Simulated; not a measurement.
# BClH3: the cost of one run

All numbers below are computed with an electronic-structure code (UKS PBE-D4/6-31G).

**1. The system as given**

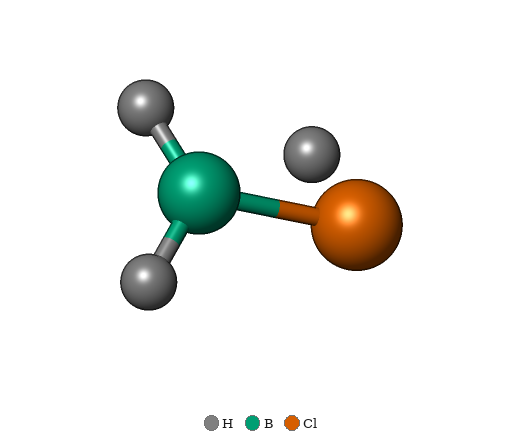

Start, viewed from a chosen angle; hydrogen grey, boron teal, chlorine orange.

Coordinates:

```xyz
5

H    -0.3152   -1.0335    0.5988
B     0.0318    0.3406    0.0829
Cl    0.1525   -1.0475   -1.1044
H     1.0594    0.7456    0.4616
H    -0.9285    0.9947   -0.0389
```

**2. A restrained relaxation towards end A**

Springs on the bonds that form and break draw the guess towards this end; the thresholds are loose.

input.yaml reads:

```yaml
crystal:
  periodic: [false, false, false]
  atoms:
    - { symbol: H, position_ang: [-0.3152, -1.0335, 0.5988] }
    - { symbol: B, position_ang: [0.0318, 0.3406, 0.0829] }
    - { symbol: Cl, position_ang: [0.1525, -1.0475, -1.1044] }
    - { symbol: H, position_ang: [1.0594, 0.7456, 0.4616] }
    - { symbol: H, position_ang: [-0.9285, 0.9947, -0.0389] }
magnetization:
  spin_polarized: true
  initial_magnetization: 1
basis:
  gaussian: { orbitals: "6-31G" }
hamiltonian:
  xc: pbe
  dispersion: d4
relax:
  f_tol: 0.15
  max_steps: 25
  restrain:
    - { distance: [0, 2], at: 2.63, k: 30.0 }
    - { distance: [1, 0], at: 1.15, k: 30.0 }
```

Started as:

```bash
$ dft run input.yaml --threads 1 --pin off --max-ram 2048MiB --backend cpu --events-out ev --progress --plain --runs-dir out
```

What time and memory should one allow on 1 thread of Arm Neoverse V2, shared host?

About 9.1 s, with a peak of 0.1 GiB.
